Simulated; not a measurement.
A series of calculations on CH10FNSi

Part 1: Relaxation

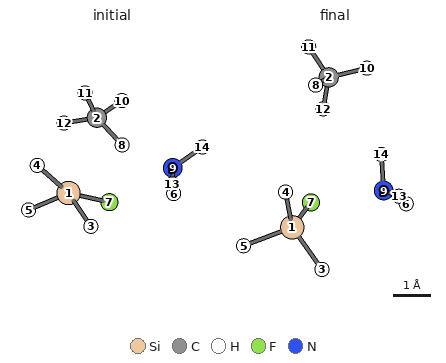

The structure of CH$_{10}$FNSi (started from a transition state, displaced along its imaginary mode) before (left) and after (right) a relaxation, at one scale.

The picture is a ball-and-stick view, seen at a tilt.

Theory: RKS PBE0-D4/def2-TZVP. Settings: force threshold 0.005 eV/Å; at most 200 steps.

Question: Summarise the run.

Answer: The energy falls by 2.136 eV in 69 accepted moves (83 points after the start). Largest force component: 2.3 eV/Å at the start, 0.0036 eV/Å at the end. The line search rejected the trial steps at points 20, 21, 26, 31, 32, 37, 40, 41 and more of the run, counted from 0. The largest move after the best rigid fit is that of H8, 1.89 Å. Largest moves by element: H 1.89 Å, C 1.16 Å, Si 0.97 Å, N 0.71 Å, F 0.60 Å. Among the contacts that change: Si1–C2 2.237 → 4.310 Å, Si1–H8 2.017 → 4.030 Å, Si1–H12 2.106 → 3.583 Å, Si1–N9 3.058 → 2.785 Å. Among the angles between lasting bonds that change: H4–Si1–F7 158.5° → 112.3°, H8–C2–H12 130.1° → 109.5°, H3–Si1–H4 96.6° → 113.7°.

Part 2: Relaxation

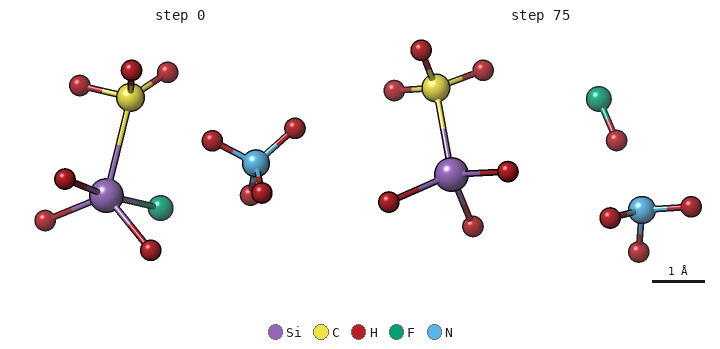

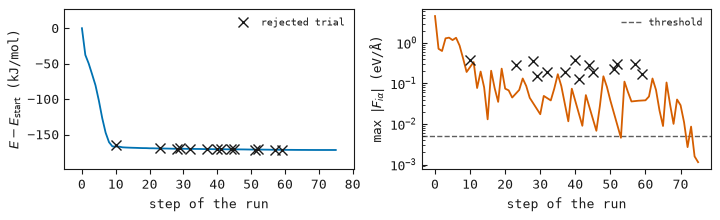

First and last geometry of a relaxation of CH$_{10}$FNSi (started from a transition state, displaced along its imaginary mode), with the history of the run. A ball-and-stick model, seen face on.

Method: RKS PBE0-D4/def2-TZVP. Settings: force threshold 0.005 eV/Å; at most 200 steps.

**What do the curves and the structures tell?**

It converged. The energy falls by 171.8 kJ/mol in 61 accepted moves (75 points after the start). Largest force component: 4.6 eV/Å at the start, 0.0012 eV/Å at the end. The line search rejected the trial steps at points 10, 23, 28, 29, 32, 37, 40, 41 and more of the run, counted from 0. The forces were under the threshold at step 53 (counted from 0), but the run went on from there. The largest moves after the best rigid fit, 2.62 Å, are those of F and H atoms. Largest moves by element: H 2.62 Å, F 2.60 Å, C 1.08 Å, N 1.06 Å, Si 0.79 Å. Some distances before and after: F–Si 1.796 → 3.698 Å, F–H 1.919 → 0.969 Å, H–N 1.037 → 1.613 Å, C–Si 1.953 → 1.862 Å. New bonds form: F–H (1.92 → 0.97 Å). Bonds break: F–Si (1.80 → 3.70 Å), H–N (1.04 → 1.61 Å). Among the angles between lasting bonds that change: C–Si–H 86.7° → 112.2°, Si–C–H 90.0° → 110.6°, Si–C–H 126.4° → 109.2°.

Part 3: Reaction

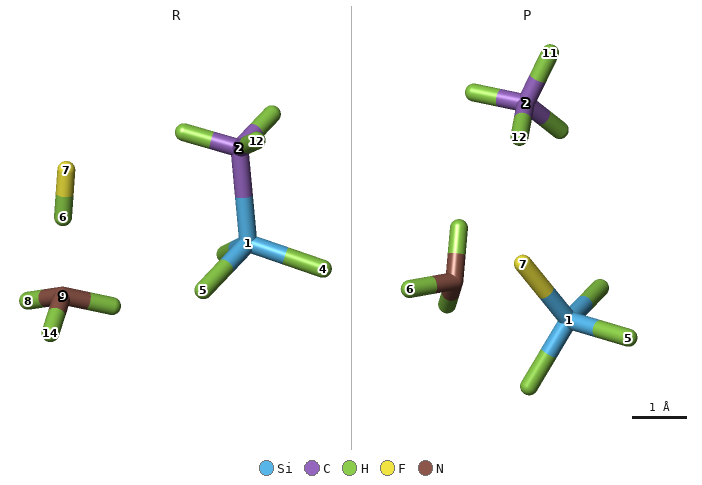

Reactant (R) and product (P) of one elementary step of CH10FNSi. The picture is a stick view, seen from a free direction.

Stationary points at PBE0-D4/def2-TZVP, single-point energies with B2PLYP (def2-TZVPP where no basis is named). The energies are electronic, without zero-point or thermal terms, and both ends are the minima reached downhill from the saddle, with any fragments still in contact.

R:
```xyz
14

Si   -1.3857   -0.6371    0.4090
C    -0.8770    0.1920    1.9965
H    -0.3633   -1.6314   -0.0348
H    -2.6740   -1.3717    0.5457
H    -1.5442    0.3462   -0.6997
H     1.6673    0.8899   -0.5932
F     1.7351    1.3412    0.2617
H     2.3579   -0.2358   -2.3741
N     1.4828    0.0884   -1.9810
H     0.0662    0.7197    1.8402
H    -0.7464   -0.5428    2.7939
H    -1.6347    0.9113    2.3152
H     0.9011   -0.7216   -1.7986
H     1.0150    0.6516   -2.6807
```

P:
```xyz
14

Si   -1.8259   -0.0880   -1.1152
C     0.8955    0.1572    2.2183
H    -1.5850   -0.1423   -2.5736
H    -1.3780   -1.2984   -0.3922
H    -3.2988    0.0299   -0.9115
H     1.2180    0.6997   -1.8601
F    -1.2571    1.2632   -0.4538
H     0.6299   -0.8735    1.9815
N     0.9426   -0.1652   -1.4110
H     1.9465    0.3305    1.9824
H     0.7391    0.3316    3.2823
H     0.2679    0.8360    1.6417
H     1.3782   -0.9277   -1.9150
H     1.3272   -0.1530   -0.4740
```

Q: What is the transition state like, and how high is the barrier?

A: Counted by bonded pieces, R holds CH₆Si + HF + NH₃ and P holds CH₄ + NH₃ + SiH₃F. From R over the saddle to P, bonds form: Si1–F7 (3.70 → 1.73 → 1.61 Å), C2–H8 (5.45 → 1.45 → 1.09 Å), H6–N9 (1.61 → 1.02 → 1.01 Å). Bonds break: Si1–C2 (1.86 → 2.09 → 4.31 Å), H6–F7 (0.97 → 2.04 → 2.90 Å), H8–N9 (1.01 → 1.27 → 3.48 Å). The saddle has one imaginary mode, 1025i cm⁻¹. With B2PLYP the barrier is 43.3 kcal/mol from R and 64.8 kcal/mol from P, and P lies 21.4 kcal/mol below R.

Saddle geometry:

```xyz
14

Si   -1.3920   -0.0367   -0.1707
C     0.0745    0.0880    1.3182
H    -1.1228   -0.7611   -1.4645
H    -1.7721   -1.2935    0.6099
H    -2.6996    0.6634    0.0046
H     1.0925    0.6399   -1.4766
F    -0.6696    1.4036   -0.7899
H     0.7396   -0.1375    0.0483
N     1.5054   -0.1427   -0.9682
H     0.8532    0.8453    1.4753
H     0.3008   -0.8342    1.8539
H    -0.7908    0.5282    1.8386
H     1.3975   -0.9896   -1.5135
H     2.4833    0.0268   -0.7654
```

The saddle point in the same view, with dashed sticks for the bonds that form or break:

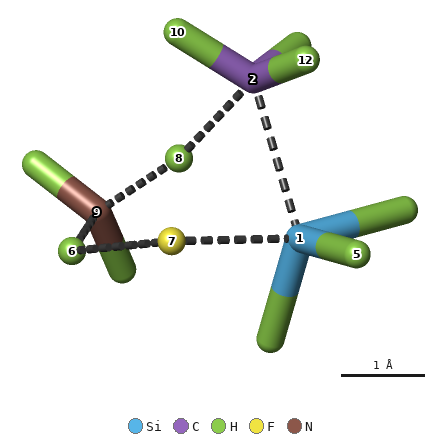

Time and hardware: 8 timed runs behind this (inputs of 14 atoms) took 2.5 s to 2 min of wall time each (median 85 s), on 8 threads of Intel Xeon Platinum 8375C. Of these: PBE0-D4/def2-TZVP vibrational analysis (3 runs), 84 to 91 s each; PBE0-D4/def2-TZVP (2 runs), 1.9 to 2 min each. Launch command: `dft run in.yaml --threads 8 --pin off --events-out ev --progress --plain --max-ram 19148MiB`. This isn't a like-for-like benchmark. The hosts were shared, so the times are rough. The program was a development build.
